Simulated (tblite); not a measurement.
# GFN2-xTB (ALPB octanol, electric field (0.0019, -0.0013, -0.0085) a.u.) run of Ag4F4 ((AgF)4 ring)

Aim: the vertical electron affinity of Ag4F4 ((AgF)4 ring) at GFN2-xTB (ALPB octanol, electric field (0.0019, -0.0013, -0.0085) a.u.), from 2 runs. 

The calculation is run with tblite 0.8.0.

2 further runs of the same task are left out: 2 set aside as unsound or not needed.

### Step 1. Starting point

Ag4F4 has 8 atoms, charge 0, and is taken as a singlet. The shape comes from GFN2-xTB, which is rough for such elements, and wasn't checked as a minimum.

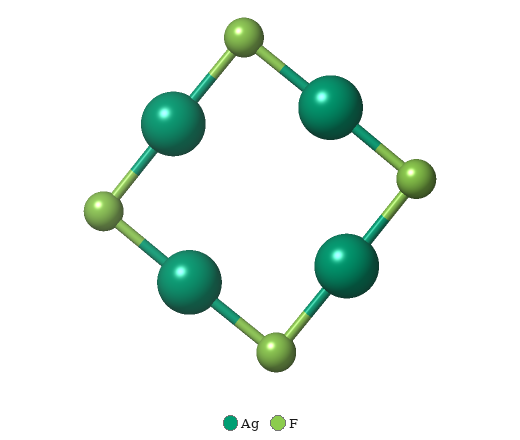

Viewed from a chosen angle; silver teal, fluorine green.

### Step 2. Energy and forces at GFN2-xTB (ALPB octanol, electric field (0.0019, -0.0013, -0.0085) a.u.)

run.py

```python
import json
import numpy as np
from tblite.interface import Calculator
from tblite.library import ffi

symbols = ["Ag", "F", "Ag", "F", "Ag", "F", "Ag", "F"]
numbers = np.array([47, 9, 47, 9, 47, 9, 47, 9])
positions = np.array([  # bohr
    [0.360994, -3.256489, 2.170710],
    [-2.410875, -1.926255, 4.583909],
    [-2.775856, 1.319577, 2.448084],
    [-3.106615, 4.553503, 0.280152],
    [-0.360031, 3.253182, -2.169878],
    [2.388425, 1.921606, -4.596570],
    [2.776801, -1.321145, -2.448235],
    [3.127157, -4.543998, -0.268190],
])

calculator = Calculator("GFN2-xTB", numbers, positions, charge=0, uhf=0)
calculator.set("accuracy", 0.01)
calculator.add("spin-polarization", 1.0)
calculator.add("electric-field", ffi.new("double[3]", [0.0019, -0.0013, -0.0085]))  # atomic units
calculator.add("alpb-solvation", "octanol")
wfn = calculator.singlepoint()

print(f"Energy: {wfn.get('energy') * 2625.4996:.8f} kJ/mol")
eps = np.atleast_2d(wfn.get("orbital-energies")) * 27.211386
occ = np.atleast_2d(wfn.get("orbital-occupations"))
filled = occ.sum(axis=0) if eps.shape[0] == 1 else occ[0]
homo = np.nonzero(filled > 0.5)[0].max()
print(f"HOMO {eps[0, homo]:.4f} eV")
if homo + 1 < eps.shape[1]:
    print(f"LUMO {eps[0, homo + 1]:.4f} eV, gap {eps[0, homo + 1] - eps[0, homo]:.4f} eV")
mu = wfn.get("dipole") * 2.541746
print(f"dipole: {np.linalg.norm(mu):.4f} D, components " + " ".join(f"{c:.4f}" for c in mu))
q = wfn.get("charges")
g = wfn.get("gradient")
print("atom     charge      dE/dx        dE/dy        dE/dz   (Eh/bohr)")
for i, s in enumerate(symbols):
    print(f"{s:<2}{i + 1:<3} {q[i]:9.4f} {g[i, 0]:12.7f} {g[i, 1]:12.7f} {g[i, 2]:12.7f}")
print(f"gradient norm {np.linalg.norm(g):.6f} Eh/bohr")
out = {k: np.asarray(wfn.get(k)).tolist() for k in ("energy", "gradient", "charges", "dipole", "orbital-energies", "orbital-occupations")}
out.update(symbols=symbols, positions=(positions * 0.529177210903).tolist())
json.dump(out, open("results.json", "w"))
```

Launch:

```console
$ python run.py
```

Log:

```text
------------------------------------------------------------
  cycle        total energy    energy error   density error
------------------------------------------------------------
      1     -34.58489011950  -3.4586644E+01   3.2669963E-01
      2     -34.69879753021  -1.1390741E-01   1.4973991E-01
      3     -34.71716542444  -1.8367894E-02   1.2081703E-01
      4     -34.71886538430  -1.6999599E-03   3.0109226E-02
      5     -34.71894320539  -7.7821086E-05   7.0963339E-03
      6     -34.71895452367  -1.1318283E-05   4.3654647E-03
      7     -34.71896275622  -8.2325518E-06   1.5925914E-03
      8     -34.71896308288  -3.2666259E-07   6.3544584E-04
      9     -34.71896321188  -1.2899283E-07   2.3641656E-04
     10     -34.71896324738  -3.5500186E-08   1.6157430E-04
     11     -34.71896326171  -1.4333615E-08   2.5930411E-05
     12     -34.71896326207  -3.5785774E-10   1.1196691E-05
     13     -34.71896326215  -8.1634255E-11   2.6534704E-06
     14     -34.71896326215  -1.9397817E-12   1.4372762E-06
     15     -34.71896326215  -7.8870244E-13   4.8931054E-07
     16     -34.71896326215  -5.6843419E-14   1.5482906E-07
------------------------------------------------------------

 total:                                   0.018 sec
Energy: -91154.62415720 kJ/mol
HOMO -10.2139 eV
LUMO -7.8128 eV, gap 2.4011 eV
dipole: 2.5028 D, components 0.7499 -0.2771 -2.3717
atom     charge      dE/dx        dE/dy        dE/dz   (Eh/bohr)
Ag1      0.4005   -0.0040071    0.0022437    0.0066334
F 2     -0.4382    0.0035524    0.0010880   -0.0087755
Ag3      0.3893   -0.0007829   -0.0015331    0.0052849
F 4     -0.4230    0.0028506   -0.0024687   -0.0049929
Ag5      0.4247   -0.0039379    0.0015658    0.0070153
F 6     -0.3877    0.0022043    0.0009059   -0.0068041
Ag7      0.4401   -0.0011016   -0.0009064    0.0057740
F 8     -0.4058    0.0012221   -0.0008952   -0.0041350
gradient norm 0.019997 Eh/bohr
```

Wall time 0.18 s (1 thread of Arm Neoverse V1, shared host).

### Step 3. The doublet anion, same level

calc.py

```python
import json
import numpy as np
from tblite.interface import Calculator
from tblite.library import ffi

symbols = ["Ag", "F", "Ag", "F", "Ag", "F", "Ag", "F"]
numbers = np.array([47, 9, 47, 9, 47, 9, 47, 9])
positions = np.array([  # bohr
    [0.360994, -3.256489, 2.170710],
    [-2.410875, -1.926255, 4.583909],
    [-2.775856, 1.319577, 2.448084],
    [-3.106615, 4.553503, 0.280152],
    [-0.360031, 3.253182, -2.169878],
    [2.388425, 1.921606, -4.596570],
    [2.776801, -1.321145, -2.448235],
    [3.127157, -4.543998, -0.268190],
])

calculator = Calculator("GFN2-xTB", numbers, positions, charge=-1, uhf=1)
calculator.set("accuracy", 0.01)
calculator.add("spin-polarization", 1.0)
calculator.add("electric-field", ffi.new("double[3]", [0.0019, -0.0013, -0.0085]))  # atomic units
calculator.add("alpb-solvation", "octanol")
wfn = calculator.singlepoint()

print(f"E(total): {wfn.get('energy') * 27.211386:.8f} eV")
eps = np.atleast_2d(wfn.get("orbital-energies")) * 27.211386
occ = np.atleast_2d(wfn.get("orbital-occupations"))
filled = occ.sum(axis=0) if eps.shape[0] == 1 else occ[0]
homo = np.nonzero(filled > 0.5)[0].max()
print("  MO   occupation   energy/eV")
for i in range(max(0, homo - 4), min(eps.shape[1], homo + 5)):
    print(f"{i + 1:4d} {filled[i]:10.4f} {eps[0, i]:12.4f}")
mu = wfn.get("dipole") * 2.541746
print(f"Dipole moment: {np.linalg.norm(mu):.4f} D, components " + " ".join(f"{c:.4f}" for c in mu))
q = wfn.get("charges")
g = wfn.get("gradient")
print("atom     charge      dE/dx        dE/dy        dE/dz   (Eh/bohr)")
for i, s in enumerate(symbols):
    print(f"{s:<2}{i + 1:<3} {q[i]:9.4f} {g[i, 0]:12.7f} {g[i, 1]:12.7f} {g[i, 2]:12.7f}")
print(f"gradient norm {np.linalg.norm(g):.6f} Eh/bohr")
out = {k: np.asarray(wfn.get(k)).tolist() for k in ("energy", "gradient", "charges", "dipole", "orbital-energies", "orbital-occupations")}
out.update(symbols=symbols, positions=(positions * 0.529177210903).tolist())
json.dump(out, open("results.json", "w"))
```

Launch:

```console
$ python calc.py
```

Log:

```text
------------------------------------------------------------
  cycle        total energy    energy error   density error
------------------------------------------------------------
      1     -34.87895628132  -3.4880710E+01   4.6746651E-01
      2     -34.95519180215  -7.6235521E-02   2.6570503E-01
      3     -34.96937810293  -1.4186301E-02   1.1480091E-01
      4     -34.97011299269  -7.3488977E-04   2.9807850E-02
      5     -34.97020591443  -9.2921734E-05   1.6192338E-02
      6     -34.97023441803  -2.8503605E-05   5.6229924E-03
      7     -34.97024048723  -6.0691980E-06   3.3090814E-03
      8     -34.97024264817  -2.1609370E-06   1.1737677E-03
      9     -34.97024310515  -4.5698053E-07   6.0302477E-04
     10     -34.97024320934  -1.0419582E-07   3.0883795E-04
     11     -34.97024324595  -3.6607460E-08   1.2740715E-04
     12     -34.97024325005  -4.1014516E-09   3.4910928E-05
     13     -34.97024325039  -3.3747938E-10   9.1691660E-06
     14     -34.97024325040  -7.9936058E-12   5.7540116E-06
     15     -34.97024325041  -9.2441610E-12   2.7316153E-06
     16     -34.97024325041  -2.3021585E-12   1.0556030E-06
     17     -34.97024325041  -4.4764192E-13   4.6709223E-07
     18     -34.97024325041  -5.6843419E-14   2.2129489E-07
     19     -34.97024325041  -2.1316282E-14   6.0348205E-08
------------------------------------------------------------

 total:                                   0.021 sec
E(total): -951.58878760 eV
  MO   occupation   energy/eV
  33     1.0000      -8.1508
  34     1.0000      -8.0466
  35     1.0000      -7.9737
  36     1.0000      -7.8144
  37     1.0000      -5.8430
  38     0.0000      -4.5624
  39     0.0000      -3.4700
  40     0.0000      -2.8704
  41     0.0000      -2.2008
Dipole moment: 3.3580 D, components -0.1069 -0.8763 -3.2399
atom     charge      dE/dx        dE/dy        dE/dz   (Eh/bohr)
Ag1      0.1834   -0.0063313   -0.0126185    0.0128320
F 2     -0.4691    0.0248641    0.0182575   -0.0412970
Ag3      0.1693   -0.0150764    0.0008734    0.0118718
F 4     -0.4571    0.0274146   -0.0336738   -0.0043537
Ag5      0.2144   -0.0085666    0.0133342   -0.0039591
F 6     -0.4303   -0.0108122   -0.0100984    0.0235246
Ag7      0.2333    0.0079873   -0.0083452   -0.0065404
F 8     -0.4440   -0.0175795    0.0309707   -0.0005781
gradient norm 0.088195 Eh/bohr
```

Run time: 0.18 s. Hardware: 1 thread of Arm Neoverse V1, shared host.

### Step 4. What came out

Level: GFN2-xTB (ALPB octanol, electric field (0.0019, -0.0013, -0.0085) a.u.).

| quantity | value |
| --- | --- |
| singlet Ag4F4: total energy | -34.71896 Eh |
| singlet Ag4F4: dipole moment | 2.50 D |
| singlet Ag4F4: HOMO–LUMO gap | 2.40 eV |
| singlet Ag4F4: largest force on an atom | 0.490 eV/Å |
| doublet anion: total energy | -34.97024 Eh |
| doublet anion: largest force on an atom | 2.651 eV/Å |
| vertical electron affinity (to the doublet anion) | 6.838 eV |

**Reading.** At fixed nuclei the extra electron is bound by 6.84 eV (660 kJ/mol). The largest force (singlet Ag4F4) is 0.49 eV/Å: the shape isn't a stationary point for this species at this level. A minimal valence basis can't be trusted even for the sign of an electron affinity. xTB total energies overstate such differences by several eV unless an empirical shift is taken off; none is applied here. Mulliken charges (doublet anion) run from -0.47 on F2 to +0.23 on Ag7.
